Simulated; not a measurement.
**Geometry relaxation, with input and output: CCl2Si**

System: CCl2Si.
Method: PBE0/def2-SVP, RKS.

Figures and captions count atoms from 1; the log counts them from 0 in places.

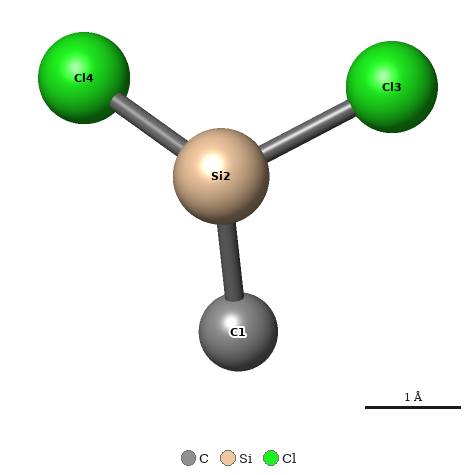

The starting structure (ball-and-stick view, seen at a tilt; atoms are numbered from 1 in the order of the input).

The input:
```yaml
crystal:
  periodic: [false, false, false]
  atoms:
    - {symbol: C, position_ang: [0.679800, -0.711000, 0.665600]}
    - {symbol: Si, position_ang: [-0.019800, 0.182100, -0.779800]}
    - {symbol: Cl, position_ang: [-1.952900, -0.397300, -0.997900]}
    - {symbol: Cl, position_ang: [0.141100, 2.173800, -0.422800]}
basis:
  gaussian:
    orbitals: def2-SVP
hamiltonian:
  xc: pbe0
relax: {}
```

Command:
```bash
dft run input.yaml --threads 1 --pin off --max-ram 3480MiB --events-out events.jsonl --progress --plain --runs-dir runs
```

The program's output:
```
The last accepted step is kept in runs//last_step.txt (removed where the run ends without a failure and the disk answers)
Functional definition: PBE0
  name "PBE0"
  parameter a = 0.25
  parameter kappa = 0.804
  parameter beta = 0.06672455060314922
  exchange = (1 - a)*pbe_x(kappa = kappa, mu = beta*pi^2/3) + a*exact_x
  correlation = pbe_c(beta = beta)
686 factors; integrals over basis functions are off by at most 1.6e-4 eV
mean field evaluation 1: about -33928.4633 eV, gradient 2.8e1 eV
mean field evaluation 2: about -33917.3680 eV, gradient 5.6e1 eV
mean field evaluation 4: about -33931.5077 eV, gradient 2.9e0 eV
mean field evaluation 8: about -33931.5390 eV, gradient 1.4e-1 eV
mean field evaluation 16: about -33931.5390 eV, gradient 7.4e-5 eV
mean field -33931.53904034 eV, -1246.9610601092 hartree, gradient 1.3e-5 eV, S^2 0.000000; 2 other end points of the search recorded, 0 dependent functions left out
the calculation of the forces begins
reference -33931.53905859 eV, -1246.9610607800 hartree; 27, 27 occupied and 41, 41 virtual orbitals, 686 factors
relax step   1: F+E_penalty+E_count = -33931.53904034 eV  Δ(F+E_penalty+E_count) = +0.000e0 eV  max|allowed force component| = 1.418e0 eV/Å  Δτ_max = 0.0000 Å  (69 SCF iters, accepted)
these checks for a lower state are left out or cut short: starts, cluster_reference, orbital_swaps, neighbouring_geometries, increment
686 factors; integrals over basis functions are off by at most 1.4e-4 eV
mean field evaluation 32: about -33931.7891 eV, gradient 1.6e-4 eV
mean field -33931.78909460 eV, -1246.9702494339 hartree, gradient 1.3e-5 eV, S^2 0.000000; 0 other end points of the search recorded, 0 dependent functions left out
the calculation of the forces begins
reference -33931.78911255 eV, -1246.9702500933 hartree; 27, 27 occupied and 41, 41 virtual orbitals, 686 factors
relax step   2: F+E_penalty+E_count = -33931.78909460 eV  Δ(F+E_penalty+E_count) = -2.501e-1 eV  max|allowed force component| = 1.176e0 eV/Å  Δτ_max = 0.1947 Å  (38 SCF iters, accepted)
these checks for a lower state are left out or cut short: starts, cluster_reference, orbital_swaps, neighbouring_geometries, increment
686 factors; integrals over basis functions are off by at most 1.4e-4 eV
mean field -33931.90493153 eV, -1246.9745063624 hartree, gradient 2.2e-5 eV, S^2 0.000000; 0 other end points of the search recorded, 0 dependent functions left out
the calculation of the forces begins
reference -33931.90495032 eV, -1246.9745070528 hartree; 27, 27 occupied and 41, 41 virtual orbitals, 686 factors
relax step   3: F+E_penalty+E_count = -33931.90493153 eV  Δ(F+E_penalty+E_count) = -1.158e-1 eV  max|allowed force component| = 7.565e-1 eV/Å  Δτ_max = 0.1972 Å  (33 SCF iters, accepted)
these checks for a lower state are left out or cut short: starts, cluster_reference, orbital_swaps, neighbouring_geometries, increment
686 factors; integrals over basis functions are off by at most 1.3e-4 eV
mean field -33931.97125438 eV, -1246.9769436821 hartree, gradient 6.6e-6 eV, S^2 0.000000; 0 other end points of the search recorded, 0 dependent functions left out
the calculation of the forces begins
reference -33931.97127254 eV, -1246.9769443497 hartree; 27, 27 occupied and 41, 41 virtual orbitals, 686 factors
relax step   4: F+E_penalty+E_count = -33931.97125438 eV  Δ(F+E_penalty+E_count) = -6.632e-2 eV  max|allowed force component| = 7.365e-1 eV/Å  Δτ_max = 0.0831 Å  (33 SCF iters, accepted)
these checks for a lower state are left out or cut short: starts, cluster_reference, orbital_swaps, neighbouring_geometries, increment
686 factors; integrals over basis functions are off by at most 1.4e-4 eV
mean field -33931.98645746 eV, -1246.9775023852 hartree, gradient 1.7e-5 eV, S^2 0.000000; 0 other end points of the search recorded, 0 dependent functions left out
the calculation of the forces begins
reference -33931.98647567 eV, -1246.9775030543 hartree; 27, 27 occupied and 41, 41 virtual orbitals, 686 factors
relax step   5: F+E_penalty+E_count = -33931.98645746 eV  Δ(F+E_penalty+E_count) = -1.520e-2 eV  max|allowed force component| = 1.545e-1 eV/Å  Δτ_max = 0.0470 Å  (33 SCF iters, accepted)
these checks for a lower state are left out or cut short: starts, cluster_reference, orbital_swaps, neighbouring_geometries, increment
686 factors; integrals over basis functions are off by at most 1.4e-4 eV
mean field -33931.98828726 eV, -1246.9775696290 hartree, gradient 1.5e-5 eV, S^2 0.000000; 0 other end points of the search recorded, 0 dependent functions left out
the calculation of the forces begins
reference -33931.98830543 eV, -1246.9775702968 hartree; 27, 27 occupied and 41, 41 virtual orbitals, 686 factors
relax step   6: F+E_penalty+E_count = -33931.98828726 eV  Δ(F+E_penalty+E_count) = -1.830e-3 eV  max|allowed force component| = 2.200e-2 eV/Å  Δτ_max = 0.0154 Å  (33 SCF iters, accepted)
these checks for a lower state are left out or cut short: starts, cluster_reference, orbital_swaps, neighbouring_geometries, increment
686 factors; integrals over basis functions are off by at most 1.4e-4 eV
mean field evaluation 64: about -33931.9882 eV, gradient 2.3e-1 eV
mean field -33931.98836418 eV, -1246.9775724558 hartree, gradient 2.4e-5 eV, S^2 0.000000; 0 other end points of the search recorded, 0 dependent functions left out
the calculation of the forces begins
reference -33931.98838234 eV, -1246.9775731231 hartree; 27, 27 occupied and 41, 41 virtual orbitals, 686 factors
relax step   7: F+E_penalty+E_count = -33931.98836418 eV  Δ(F+E_penalty+E_count) = -7.692e-5 eV  max|allowed force component| = 2.710e-3 eV/Å  Δτ_max = 0.0046 Å  (25 SCF iters, accepted)
```

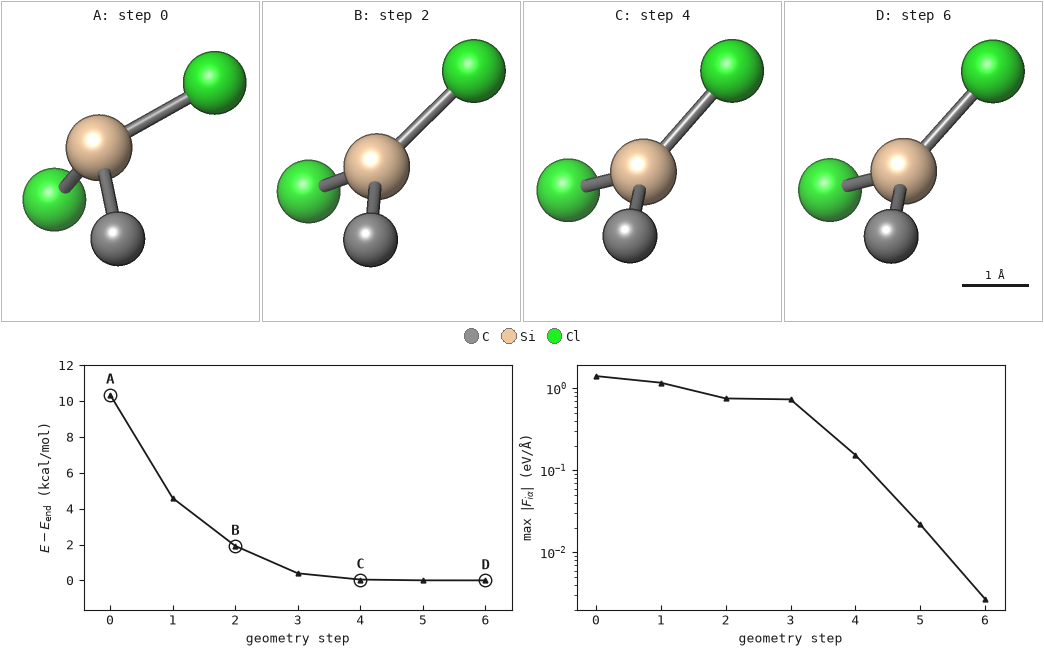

Frames of the relaxation (ball-and-stick view, seen at a tilt) above the curves, on which the letters mark them (the first geometry is step 0 here and step 1 in the log).

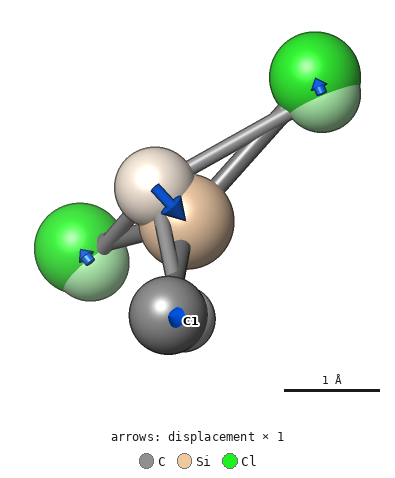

Start (faint) and end (solid) with the displacements as blue arrows, at true length (ball-and-stick view, seen at a tilt). The two geometries are laid on each other by the best rigid fit. The energy falls by 10.4 kcal/mol in 6 geometry steps. The largest force component goes from 1.4 to 0.0027 eV/Å. The atom that moves furthest after the best rigid fit is Si2 (0.50 Å). Largest moves by element: Si 0.50 Å, C 0.24 Å, Cl 0.19 Å. Among the contacts that change: C1–Si2 1.837 → 1.789 Å, Si2–Cl3 2.030 → 2.040 Å. Among the angles that change: C1–Si2–Cl3 108.0° → 123.1°. (Atoms are counted from 1 in the order of the input.)

```
686 factors; integrals over basis functions are off by at most 1.4e-4 eV
mean field -33931.98836418 eV, -1246.9775724558 hartree, gradient 2.4e-5 eV, S^2 0.000000; 3 other end points of the search recorded, 0 dependent functions left out
the calculation of the forces begins
reference -33931.98838234 eV, -1246.9775731231 hartree; 27, 27 occupied and 41, 41 virtual orbitals, 686 factors
Total energy: -33931.98838234 eV, -1246.9775731231 hartree
Atom 0 at     0.868483    -0.845380     0.579388 Å, force    -0.000657     0.000527     0.000039 eV/Å
Atom 1 at    -0.221504     0.245259    -0.327727 Å, force     0.001265    -0.000924    -0.000476 eV/Å
Atom 2 at    -1.963153    -0.382264    -1.185435 Å, force    -0.002350    -0.002313    -0.000344 eV/Å
Atom 3 at     0.164374     2.229985    -0.601126 Å, force     0.001742     0.002710     0.000781 eV/Å
Dipole moment:    -0.270474     0.270631    -0.225069 e Å
```

Trajectory as extended XYZ (Å, eV, eV/Å), 7 frames, from step=1 to step=7:
```
4
Properties=species:S:1:pos:R:3:forces:R:3 step=1 energy=-33931.53904
C     0.6798   -0.7110    0.6656    0.1504   0.0281  -0.6732
Si   -0.0198    0.1821   -0.7798    0.2627  -0.5308   1.4178
Cl   -1.9529   -0.3973   -0.9979   -0.5835  -0.2113  -0.4758
Cl    0.1411    2.1738   -0.4228    0.1703   0.7140  -0.2688
4
Properties=species:S:1:pos:R:3:forces:R:3 step=2 energy=-33931.78910
C     0.7853   -0.7959    0.6610   -0.3390   0.4695  -0.8647
Si   -0.1022    0.2103   -0.6057   -0.1035  -0.1789   1.1764
Cl   -2.0179   -0.4346   -1.0973    0.5723   0.2857  -0.0595
Cl    0.1830    2.2678   -0.4929   -0.1298  -0.5763  -0.2523
4
Properties=species:S:1:pos:R:3:forces:R:3 step=3 energy=-33931.90493
C     0.8785   -0.8678    0.6431   -0.6024   0.6518  -0.7204
Si   -0.1649    0.2195   -0.4190   -0.0244  -0.0898   0.4902
Cl   -2.0121   -0.3774   -1.1760    0.7007   0.1945   0.2215
Cl    0.1467    2.2732   -0.5831   -0.0739  -0.7565   0.0088
4
Properties=species:S:1:pos:R:3:forces:R:3 step=4 energy=-33931.97125
C     0.8544   -0.8344    0.5816    0.5219  -0.5201   0.4249
Si   -0.1973    0.2290   -0.3430   -0.7365   0.7205  -0.5395
Cl   -1.9690   -0.3807   -1.1791    0.2113   0.0275   0.0858
Cl    0.1602    2.2337   -0.5943    0.0033  -0.2279   0.0287
4
Properties=species:S:1:pos:R:3:forces:R:3 step=5 energy=-33931.98646
C     0.8701   -0.8452    0.5727    0.0417  -0.0456   0.0520
Si   -0.2289    0.2482   -0.3140   -0.1246   0.1360  -0.1545
Cl   -1.9664   -0.3913   -1.1906    0.1297   0.0631   0.0755
Cl    0.1733    2.2359   -0.6030   -0.0468  -0.1536   0.0270
4
Properties=species:S:1:pos:R:3:forces:R:3 step=6 energy=-33931.98829
C     0.8672   -0.8440    0.5779    0.0063  -0.0066   0.0066
Si   -0.2229    0.2465   -0.3281   -0.0109   0.0117  -0.0126
Cl   -1.9643   -0.3867   -1.1852    0.0181   0.0169   0.0074
Cl    0.1683    2.2317   -0.5995   -0.0135  -0.0220  -0.0013
4
Properties=species:S:1:pos:R:3:forces:R:3 step=7 energy=-33931.98836
C     0.8685   -0.8454    0.5794   -0.0007   0.0005   0.0000
Si   -0.2215    0.2453   -0.3277    0.0013  -0.0009  -0.0005
Cl   -1.9632   -0.3823   -1.1854   -0.0024  -0.0023  -0.0003
Cl    0.1644    2.2300   -0.6011    0.0017   0.0027   0.0008
```

Key numbers:

| quantity | value |
| --- | --- |
| outcome | converged |
| total energy | −1246.977573 hartree |
| basis functions | 68 |
| largest force | 0.003 eV/Å |
| SCF solution under orbital rotations | stable |
| dipole moment | 2.13 D |
| hardware | 1 thread of Arm Neoverse V2, 24 GiB of memory available, shared host |
| wall time | 20 s |
| peak memory | 0.13 GiB |
